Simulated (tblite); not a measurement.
Geometry relaxation, with input and output: C6H14SSi

C6H14SSi, computed with GFN2-xTB geometry optimisation, gas phase (tblite 0.8.0).

It belongs to a series of runs on one base structure; here: Si replaced by C.

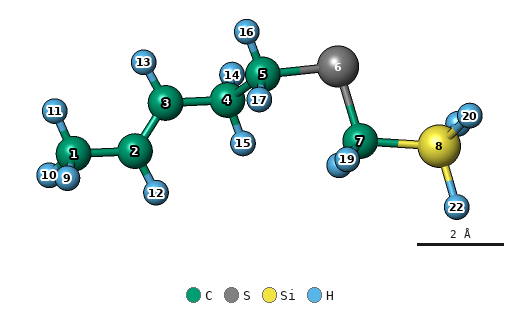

Fig. 1: The input geometry (ball-and-stick view, seen on its broad side; atoms are numbered from 1 in the order of the input).

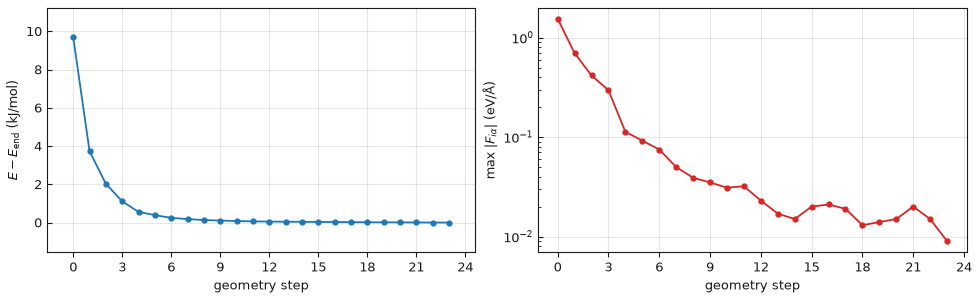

Fig. 2: Progress of the relaxation, step by step (steps are counted from 0).

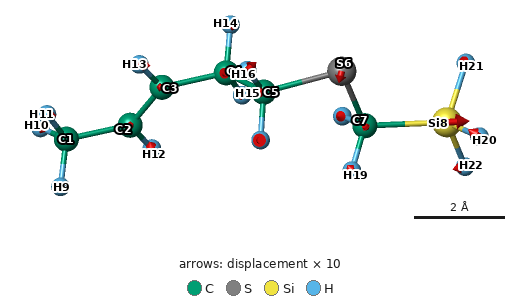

Fig. 3: The starting structure with the displacements as red arrows, magnified 10 times (ball-and-stick view, seen at a tilt). The two geometries are laid on each other by the best rigid fit. Over 23 geometry steps the energy falls by 9.69 kJ/mol. Largest force component: 1.6 eV/Å at the start, 0.009 eV/Å at the end. The largest move after the best rigid fit is that of Si8, 0.053 Å. Largest moves by element: Si 0.053 Å, H 0.035 Å, S 0.028 Å, C 0.024 Å. Among the contacts that change: C7–Si8 1.861 → 1.905 Å, Si8–H20 1.484 → 1.461 Å, C2–H12 1.101 → 1.083 Å, Si8–H22 1.484 → 1.466 Å. Among the angles that change: H20–Si8–H22 107.3° → 110.9°, C7–Si8–H22 109.4° → 106.0°, C7–Si8–H20 111.9° → 109.0°. (Atoms are counted from 1 in the order of the input.)

The input that produced these results follows, with the program's output.

### Input
```
{"job": {"kind": "relax", "xc": "GFN2-xTB", "basis": "xTB"}, "charge": 0, "multiplicity": 1}
C     -4.133500     0.563700     0.262500
C     -2.767300    -0.003300     0.242300
C     -1.920700     0.060400    -0.794700
C     -0.544200    -0.515200    -0.823600
C      0.512800     0.567300    -0.976700
S      2.199500    -0.111100    -1.112000
C      2.467100    -0.602700     0.620800
Si     4.231300    -1.143600     0.859700
H     -4.225100     1.304500     1.064700
H     -4.878100    -0.227300     0.450500
H     -4.398700     1.052400    -0.684800
H     -2.449400    -0.512600     1.165600
H     -2.261400     0.560800    -1.701100
H     -0.483500    -1.236700    -1.649300
H     -0.369900    -1.080800     0.108100
H      0.323500     1.130200    -1.895100
H      0.478500     1.292600    -0.156100
H      1.786900    -1.431200     0.874900
H      2.244900     0.245900     1.284500
H      5.190100    -0.048300     0.570700
H      4.552200    -2.321000     0.015400
H      4.434700    -1.547800     2.272900
```

The first line tells a small driver script what to run in tblite; the rest is the geometry in Å.

Launch command:
```bash
OMP_NUM_THREADS=1 python <driver script> task.json out
```

### Output
```
step      E/eV     max force
  0    -678.12432    1.636
  1    -678.18617    0.950
  2    -678.20380    0.462
  3    -678.21327    0.310
  4    -678.21903    0.118
  5    -678.22074    0.097
  6    -678.22223    0.092
  7    -678.22289    0.069
  8    -678.22340    0.044
  9    -678.22370    0.039
 10    -678.22394    0.040
 11    -678.22412    0.034
 12    -678.22424    0.025
 13    -678.22431    0.018
 14    -678.22437    0.018
 15    -678.22443    0.023
 16    -678.22450    0.024
 17    -678.22455    0.019
 18    -678.22460    0.017
 19    -678.22464    0.015
 20    -678.22467    0.016
 21    -678.22471    0.021
 22    -678.22475    0.016
 23    -678.22477    0.009
```

### Trajectory as extended XYZ (Å, eV, eV/Å), 10 of the 24 frames kept, from step=0 to step=23
```
22
Properties=species:S:1:pos:R:3:forces:R:3 step=0 energy=-678.12432
C    -4.1335    0.5637    0.2625   -0.6510   0.1320  -0.0940
C    -2.7673   -0.0033    0.2423    1.1300  -0.3260  -0.3270
C    -1.9207    0.0604   -0.7947   -0.9420   0.1610   0.5810
C    -0.5442   -0.5152   -0.8236   -0.1370  -0.4820   0.4090
C     0.5128    0.5673   -0.9767   -0.2270   0.2650  -0.2300
S     2.1995   -0.1111   -1.1120   -0.1420   0.1200   0.2010
C     2.4671   -0.6027    0.6208   -0.7780   0.0730   0.2490
Si    4.2313   -1.1436    0.8597    1.5520  -0.4910   0.1630
H    -4.2251    1.3045    1.0647   -0.0100  -0.1480  -0.0980
H    -4.8781   -0.2273    0.4505    0.2630   0.2560  -0.0030
H    -4.3987    1.0524   -0.6848    0.1860  -0.1600   0.2480
H    -2.4494   -0.5126    1.1656   -0.1660   0.2600  -0.4510
H    -2.2614    0.5608   -1.7011    0.1960  -0.0910   0.1420
H    -0.4835   -1.2367   -1.6493    0.1550   0.1990   0.0070
H    -0.3699   -1.0808    0.1081   -0.0380   0.1930  -0.2190
H     0.3235    1.1302   -1.8951    0.1800  -0.1080  -0.0540
H     0.4785    1.2926   -0.1561    0.0800  -0.2360   0.0420
H     1.7869   -1.4312    0.8749    0.1040   0.3390  -0.1570
H     2.2449    0.2459    1.2845   -0.0840  -0.1650  -0.3270
H     5.1901   -0.0483    0.5707   -0.3390  -0.2290   0.0120
H     4.5522   -2.3210    0.0154   -0.1600   0.3290   0.1470
H     4.4347   -1.5478    2.2729   -0.1710   0.1100  -0.2400
22
Properties=species:S:1:pos:R:3:forces:R:3 step=3 energy=-678.21327
C    -4.1401    0.5643    0.2622    0.0180   0.0240   0.0030
C    -2.7596   -0.0062    0.2424    0.0300   0.0400  -0.1260
C    -1.9318    0.0614   -0.7895   -0.1440  -0.0340   0.1020
C    -0.5541   -0.5222   -0.8159   -0.0270   0.0210   0.0130
C     0.5007    0.5709   -0.9816   -0.1100  -0.0270   0.0030
S     2.1926   -0.1056   -1.1023   -0.0670   0.0540   0.0900
C     2.4602   -0.6040    0.6274    0.2960  -0.0810   0.0460
Si    4.2747   -1.1578    0.8650   -0.0430  -0.0030   0.0290
H    -4.2261    1.2995    1.0618   -0.0230  -0.0070   0.0270
H    -4.8710   -0.2209    0.4513    0.0050  -0.0170   0.0350
H    -4.3919    1.0478   -0.6792    0.0770  -0.0230  -0.0090
H    -2.4528   -0.5059    1.1533    0.0010   0.0040  -0.0110
H    -2.2541    0.5582   -1.6963    0.0710   0.0090  -0.0050
H    -0.4771   -1.2284   -1.6490    0.0650   0.0780  -0.0180
H    -0.3704   -1.0766    0.1061   -0.0120   0.0180   0.0470
H     0.3303    1.1271   -1.9018    0.0710  -0.0420  -0.1020
H     0.4815    1.2828   -0.1535   -0.0090  -0.0970   0.0510
H     1.7853   -1.4224    0.8699   -0.0640   0.0320  -0.0370
H     2.2388    0.2440    1.2740   -0.0760   0.0290  -0.0760
H     5.1793   -0.0541    0.5697   -0.0020   0.0660  -0.0580
H     4.5470   -2.3113    0.0181   -0.0070  -0.0380  -0.0880
H     4.4282   -1.5444    2.2670   -0.0500  -0.0050   0.0850
22
Properties=species:S:1:pos:R:3:forces:R:3 step=5 energy=-678.22074
C    -4.1392    0.5649    0.2629   -0.0540   0.0210   0.0040
C    -2.7622   -0.0043    0.2407    0.0110  -0.0260   0.0600
C    -1.9360    0.0593   -0.7881   -0.0030  -0.0040  -0.0720
C    -0.5586   -0.5217   -0.8143    0.0140  -0.0230   0.0210
C     0.4929    0.5701   -0.9819    0.0240   0.0120   0.0150
S     2.1881   -0.1018   -1.0959    0.0250   0.0000  -0.0050
C     2.4728   -0.6081    0.6311   -0.0510   0.0140   0.0150
Si    4.2814   -1.1609    0.8675   -0.0300   0.0010   0.0090
H    -4.2276    1.2982    1.0628   -0.0160   0.0230   0.0390
H    -4.8694   -0.2206    0.4533   -0.0060  -0.0200   0.0200
H    -4.3866    1.0461   -0.6794    0.0350   0.0050  -0.0320
H    -2.4532   -0.5045    1.1504   -0.0020  -0.0060   0.0090
H    -2.2490    0.5584   -1.6958    0.0270   0.0220  -0.0310
H    -0.4724   -1.2226   -1.6499    0.0210   0.0240  -0.0190
H    -0.3711   -1.0750    0.1087   -0.0250   0.0190   0.0160
H     0.3355    1.1240   -1.9084    0.0400  -0.0610  -0.0010
H     0.4812    1.2758   -0.1501   -0.0570  -0.0200   0.0390
H     1.7821   -1.4187    0.8669    0.0370   0.0340  -0.0220
H     2.2339    0.2449    1.2677    0.0110  -0.0170  -0.0380
H     5.1770   -0.0516    0.5663    0.0160   0.0570  -0.0470
H     4.5456   -2.3114    0.0138    0.0070  -0.0400  -0.0730
H     4.4242   -1.5441    2.2708   -0.0260  -0.0150   0.0920
22
Properties=species:S:1:pos:R:3:forces:R:3 step=8 energy=-678.22340
C    -4.1415    0.5664    0.2644    0.0240  -0.0060   0.0070
C    -2.7625   -0.0043    0.2417    0.0010   0.0100  -0.0210
C    -1.9383    0.0576   -0.7908    0.0070   0.0060   0.0150
C    -0.5592   -0.5225   -0.8132    0.0020   0.0030  -0.0100
C     0.4928    0.5695   -0.9796    0.0200  -0.0200   0.0230
S     2.1894   -0.1004   -1.0942    0.0180   0.0010  -0.0150
C     2.4740   -0.6078    0.6315    0.0070   0.0100  -0.0250
Si    4.2828   -1.1626    0.8695    0.0150  -0.0070   0.0050
H    -4.2301    1.2997    1.0662   -0.0130  -0.0020  -0.0110
H    -4.8696   -0.2219    0.4558   -0.0010   0.0150  -0.0020
H    -4.3815    1.0458   -0.6818    0.0030  -0.0030   0.0190
H    -2.4532   -0.5052    1.1510    0.0000  -0.0040  -0.0040
H    -2.2447    0.5608   -1.6991    0.0040   0.0020  -0.0020
H    -0.4685   -1.2186   -1.6518    0.0080  -0.0130   0.0010
H    -0.3742   -1.0731    0.1116   -0.0210  -0.0030   0.0010
H     0.3414    1.1168   -1.9107    0.0150  -0.0220   0.0230
H     0.4749    1.2719   -0.1451   -0.0330   0.0090   0.0050
H     1.7832   -1.4161    0.8642   -0.0040  -0.0230   0.0010
H     2.2330    0.2454    1.2633    0.0100   0.0250   0.0180
H     5.1762   -0.0467    0.5605   -0.0340  -0.0250  -0.0120
H     4.5454   -2.3135    0.0061   -0.0070   0.0390   0.0060
H     4.4197   -1.5450    2.2795   -0.0220   0.0090  -0.0200
22
Properties=species:S:1:pos:R:3:forces:R:3 step=10 energy=-678.22394
C    -4.1410    0.5665    0.2651    0.0120  -0.0030  -0.0010
C    -2.7623   -0.0041    0.2414    0.0110   0.0030  -0.0080
C    -1.9380    0.0578   -0.7913    0.0120   0.0120   0.0060
C    -0.5588   -0.5228   -0.8134   -0.0010  -0.0070   0.0020
C     0.4947    0.5682   -0.9774   -0.0090  -0.0090   0.0070
S     2.1913   -0.1002   -1.0951   -0.0030   0.0080   0.0090
C     2.4737   -0.6067    0.6299    0.0310  -0.0120   0.0230
Si    4.2835   -1.1632    0.8702   -0.0300   0.0090   0.0000
H    -4.2316    1.3001    1.0664   -0.0020  -0.0040  -0.0100
H    -4.8698   -0.2214    0.4563    0.0040   0.0120  -0.0040
H    -4.3801    1.0456   -0.6812   -0.0040   0.0010   0.0140
H    -2.4533   -0.5057    1.1509    0.0010   0.0010  -0.0170
H    -2.2435    0.5615   -1.7001    0.0030  -0.0030   0.0110
H    -0.4671   -1.2187   -1.6523    0.0040  -0.0120   0.0080
H    -0.3765   -1.0728    0.1123   -0.0140  -0.0120  -0.0030
H     0.3438    1.1134   -1.9093    0.0080  -0.0020   0.0110
H     0.4708    1.2718   -0.1435   -0.0050  -0.0030  -0.0050
H     1.7837   -1.4168    0.8636    0.0080   0.0090  -0.0090
H     2.2338    0.2470    1.2635    0.0100  -0.0050  -0.0090
H     5.1739   -0.0470    0.5582   -0.0190  -0.0140  -0.0080
H     4.5450   -2.3116    0.0045   -0.0020   0.0230   0.0030
H     4.4172   -1.5447    2.2805   -0.0160   0.0070  -0.0210
22
Properties=species:S:1:pos:R:3:forces:R:3 step=13 energy=-678.22431
C    -4.1397    0.5665    0.2655   -0.0040   0.0060  -0.0050
C    -2.7612   -0.0036    0.2407    0.0020   0.0020   0.0040
C    -1.9365    0.0590   -0.7914    0.0030  -0.0020  -0.0050
C    -0.5586   -0.5240   -0.8131    0.0010  -0.0100   0.0060
C     0.4951    0.5664   -0.9753   -0.0040   0.0000  -0.0030
S     2.1924   -0.0992   -1.0942   -0.0020   0.0060   0.0170
C     2.4754   -0.6067    0.6306   -0.0140   0.0050  -0.0010
Si    4.2819   -1.1630    0.8705   -0.0010   0.0030  -0.0060
H    -4.2326    1.3002    1.0659    0.0110   0.0030   0.0050
H    -4.8695   -0.2201    0.4562    0.0050  -0.0050  -0.0020
H    -4.3796    1.0458   -0.6800   -0.0050   0.0090  -0.0090
H    -2.4529   -0.5062    1.1494    0.0080  -0.0060  -0.0020
H    -2.2423    0.5620   -1.6999    0.0030   0.0070  -0.0010
H    -0.4657   -1.2200   -1.6517   -0.0020  -0.0110   0.0060
H    -0.3795   -1.0742    0.1127   -0.0030  -0.0170   0.0050
H     0.3462    1.1109   -1.9075   -0.0030   0.0060  -0.0020
H     0.4676    1.2713   -0.1427    0.0080  -0.0060   0.0030
H     1.7848   -1.4163    0.8623   -0.0010   0.0050   0.0010
H     2.2355    0.2476    1.2627    0.0050  -0.0020   0.0030
H     5.1706   -0.0482    0.5556    0.0020   0.0100  -0.0080
H     4.5445   -2.3082    0.0033    0.0010  -0.0030  -0.0080
H     4.4137   -1.5438    2.2796   -0.0080  -0.0010   0.0040
22
Properties=species:S:1:pos:R:3:forces:R:3 step=15 energy=-678.22443
C    -4.1394    0.5670    0.2651    0.0030   0.0040  -0.0010
C    -2.7606   -0.0033    0.2405   -0.0050   0.0030  -0.0050
C    -1.9359    0.0592   -0.7916   -0.0060  -0.0080   0.0020
C    -0.5585   -0.5252   -0.8126   -0.0020  -0.0020   0.0000
C     0.4947    0.5658   -0.9748    0.0020  -0.0030   0.0010
S     2.1925   -0.0983   -1.0926    0.0030   0.0060  -0.0090
C     2.4753   -0.6065    0.6311   -0.0100   0.0070  -0.0080
Si    4.2809   -1.1625    0.8701    0.0190  -0.0040  -0.0040
H    -4.2320    1.3005    1.0660    0.0090   0.0010   0.0010
H    -4.8689   -0.2200    0.4560    0.0070  -0.0010  -0.0030
H    -4.3798    1.0466   -0.6802    0.0000   0.0050  -0.0030
H    -2.4521   -0.5068    1.1486    0.0040  -0.0030   0.0000
H    -2.2416    0.5627   -1.6998    0.0070   0.0070  -0.0020
H    -0.4654   -1.2214   -1.6510   -0.0030  -0.0090   0.0030
H    -0.3807   -1.0761    0.1132    0.0010  -0.0080   0.0020
H     0.3467    1.1107   -1.9071   -0.0080   0.0000   0.0010
H     0.4673    1.2705   -0.1423    0.0030  -0.0030   0.0060
H     1.7850   -1.4157    0.8620   -0.0150  -0.0090   0.0090
H     2.2364    0.2476    1.2627   -0.0030   0.0110   0.0200
H     5.1696   -0.0478    0.5541    0.0010   0.0080  -0.0050
H     4.5444   -2.3073    0.0023   -0.0010  -0.0020  -0.0060
H     4.4119   -1.5435    2.2795   -0.0060   0.0000   0.0010
22
Properties=species:S:1:pos:R:3:forces:R:3 step=18 energy=-678.22460
C    -4.1386    0.5682    0.2645    0.0060   0.0000   0.0020
C    -2.7601   -0.0027    0.2399    0.0000  -0.0050  -0.0050
C    -1.9353    0.0587   -0.7921    0.0000  -0.0040  -0.0030
C    -0.5585   -0.5274   -0.8118   -0.0010   0.0000  -0.0030
C     0.4944    0.5645   -0.9739   -0.0010  -0.0040   0.0030
S     2.1930   -0.0961   -1.0914    0.0010   0.0000  -0.0090
C     2.4742   -0.6056    0.6315    0.0080  -0.0020   0.0100
Si    4.2811   -1.1621    0.8691   -0.0040   0.0020  -0.0030
H    -4.2300    1.3010    1.0662    0.0020   0.0000  -0.0020
H    -4.8672   -0.2198    0.4552    0.0030   0.0060  -0.0020
H    -4.3801    1.0484   -0.6807    0.0070   0.0000   0.0080
H    -2.4507   -0.5079    1.1471   -0.0090   0.0040  -0.0040
H    -2.2396    0.5645   -1.6998    0.0090  -0.0010   0.0000
H    -0.4654   -1.2246   -1.6495   -0.0010  -0.0010  -0.0010
H    -0.3826   -1.0799    0.1140    0.0040   0.0100  -0.0050
H     0.3463    1.1102   -1.9059   -0.0130  -0.0070   0.0080
H     0.4670    1.2690   -0.1410   -0.0030  -0.0060   0.0040
H     1.7836   -1.4153    0.8625   -0.0040   0.0090   0.0040
H     2.2373    0.2486    1.2650   -0.0060  -0.0040   0.0060
H     5.1682   -0.0462    0.5512   -0.0010   0.0020   0.0010
H     4.5443   -2.3061    0.0000   -0.0010   0.0000  -0.0010
H     4.4084   -1.5430    2.2791    0.0020   0.0010  -0.0070
22
Properties=species:S:1:pos:R:3:forces:R:3 step=20 energy=-678.22467
C    -4.1379    0.5687    0.2644    0.0000   0.0010   0.0000
C    -2.7600   -0.0028    0.2392    0.0040  -0.0050   0.0000
C    -1.9352    0.0581   -0.7926    0.0070   0.0010  -0.0060
C    -0.5586   -0.5284   -0.8117    0.0030  -0.0040  -0.0010
C     0.4942    0.5637   -0.9733   -0.0020  -0.0020   0.0000
S     2.1934   -0.0953   -1.0917   -0.0030  -0.0060   0.0150
C     2.4741   -0.6052    0.6322   -0.0010   0.0020   0.0020
Si    4.2812   -1.1618    0.8684   -0.0110   0.0040  -0.0040
H    -4.2290    1.3012    1.0662    0.0020   0.0020   0.0030
H    -4.8663   -0.2193    0.4547   -0.0040   0.0030   0.0010
H    -4.3797    1.0491   -0.6803    0.0070   0.0030   0.0000
H    -2.4508   -0.5081    1.1463   -0.0070  -0.0010   0.0010
H    -2.2380    0.5652   -1.6998    0.0050  -0.0020  -0.0040
H    -0.4655   -1.2260   -1.6490    0.0010   0.0010  -0.0050
H    -0.3829   -1.0807    0.1140    0.0040   0.0070   0.0010
H     0.3450    1.1095   -1.9049   -0.0110  -0.0020   0.0030
H     0.4666    1.2679   -0.1401   -0.0040  -0.0070   0.0020
H     1.7826   -1.4146    0.8631    0.0050   0.0150  -0.0010
H     2.2372    0.2488    1.2666   -0.0020  -0.0100  -0.0060
H     5.1676   -0.0454    0.5502   -0.0010   0.0000   0.0020
H     4.5442   -2.3057   -0.0011    0.0000   0.0010   0.0000
H     4.4071   -1.5427    2.2784    0.0060   0.0000  -0.0050
22
Properties=species:S:1:pos:R:3:forces:R:3 step=23 energy=-678.22477
C    -4.1366    0.5696    0.2643   -0.0010   0.0020  -0.0020
C    -2.7594   -0.0033    0.2380    0.0000   0.0020   0.0010
C    -1.9342    0.0572   -0.7936    0.0010   0.0020   0.0030
C    -0.5583   -0.5303   -0.8119    0.0010  -0.0040   0.0010
C     0.4936    0.5622   -0.9724   -0.0020   0.0010  -0.0010
S     2.1935   -0.0947   -1.0904   -0.0040   0.0000   0.0030
C     2.4739   -0.6043    0.6333   -0.0070   0.0030  -0.0050
Si    4.2805   -1.1610    0.8670    0.0020  -0.0010   0.0010
H    -4.2270    1.3018    1.0664    0.0040  -0.0010   0.0020
H    -4.8654   -0.2181    0.4542   -0.0050   0.0030   0.0020
H    -4.3781    1.0508   -0.6799    0.0040   0.0060  -0.0050
H    -2.4517   -0.5087    1.1453    0.0010  -0.0080   0.0020
H    -2.2350    0.5660   -1.7005   -0.0010  -0.0040  -0.0050
H    -0.4654   -1.2281   -1.6489    0.0050   0.0000  -0.0040
H    -0.3829   -1.0813    0.1143    0.0010  -0.0050   0.0060
H     0.3418    1.1084   -1.9031    0.0000   0.0040  -0.0030
H     0.4655    1.2653   -0.1384   -0.0050  -0.0040   0.0030
H     1.7815   -1.4122    0.8640    0.0000  -0.0070   0.0000
H     2.2367    0.2483    1.2684    0.0010   0.0090  -0.0020
H     5.1666   -0.0442    0.5489   -0.0020  -0.0020   0.0020
H     4.5439   -2.3049   -0.0026   -0.0020   0.0040   0.0010
H     4.4062   -1.5423    2.2768    0.0090  -0.0010  -0.0010
```

### Results in brief

| quantity | value |
| --- | --- |
| outcome | converged |
| total energy | −678.2248 eV |
| hardware | 1 CPU thread, shared host |
| wall time | 0.7 s |
| peak memory | 0.18 GiB |

Hardware: one thread of Intel Xeon at 2.5 GHz. The machine was shared with other jobs.
